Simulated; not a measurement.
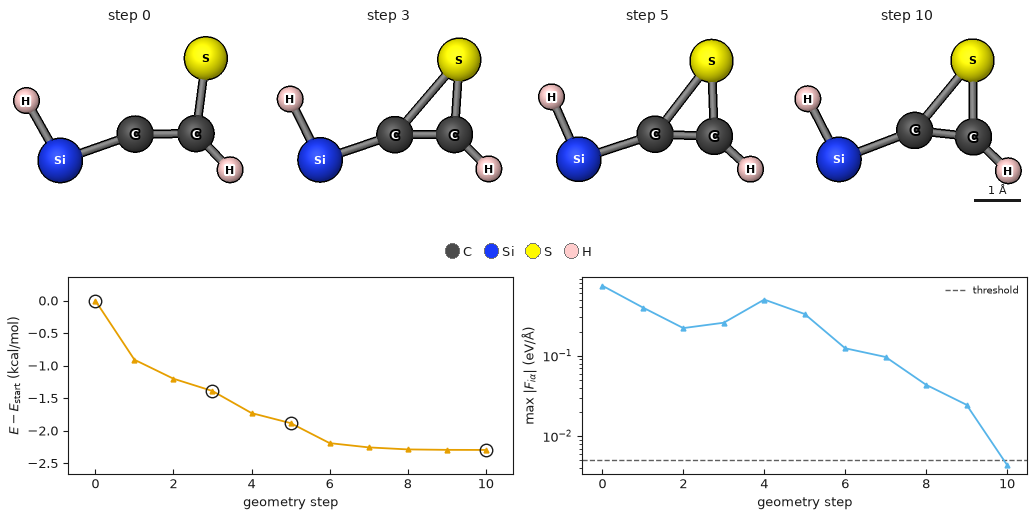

Frames of a relaxation of C2H2SSi, marked on the history of the run. A ball-and-stick model, seen face on.



These are results of RKS PBE0-D4/def2-TZVP, not measurements.

The input:
```yaml
crystal:
  periodic: [false, false, false]
  atoms:
    - {symbol: C, position_ang: [0.037777, 0.273097, -0.065066]}
    - {symbol: Si, position_ang: [-0.182422, 1.815972, -0.888997]}
    - {symbol: C, position_ang: [0.504040, -0.663608, 0.790162]}
    - {symbol: S, position_ang: [-0.451472, -1.956309, 0.263290]}
    - {symbol: H, position_ang: [-1.265635, 1.422219, -1.895484]}
    - {symbol: H, position_ang: [1.266205, -0.633824, 1.592447]}
basis:
  gaussian: {orbitals: def2-TZVP}
hamiltonian: {xc: pbe0, dispersion: d4}
relax: {f_tol: 0.005, max_steps: 200}
```

Run as
```bash
dft run in.yaml --threads 2 --pin off --events-out ev --progress --plain --max-ram 4352MiB
```

Question: What happens along the run?

Answer: The energy falls by 2.30 kcal/mol in 10 geometry steps. The largest force component goes from 0.74 to 0.0044 eV/Å. The atom that moves furthest after the best rigid fit is S4 (0.23 Å). By element the largest moves are S 0.23 Å, H 0.10 Å, C 0.10 Å, Si 0.04 Å. Some distances before and after: C1–S4 2.306 → 2.019 Å, C1–C3 1.351 → 1.311 Å, C1–Si2 1.763 → 1.803 Å, C3–H6 1.107 → 1.082 Å. Among the angles between lasting bonds that change: C1–C3–S4 97.9° → 83.0°, C1–C3–H6 132.7° → 142.0°, Si2–C1–C3 161.0° → 152.7°. The run took 31 s on 2 threads of Arm Neoverse V2, with other jobs on the host. From step 0 to 3: S4 moves most (0.13 Å), energy −1.39 kcal/mol. From step 3 to 5: S4 moves most (0.15 Å), energy −0.49 kcal/mol. From step 5 to 10: C1 moves most (0.09 Å), energy −0.41 kcal/mol.
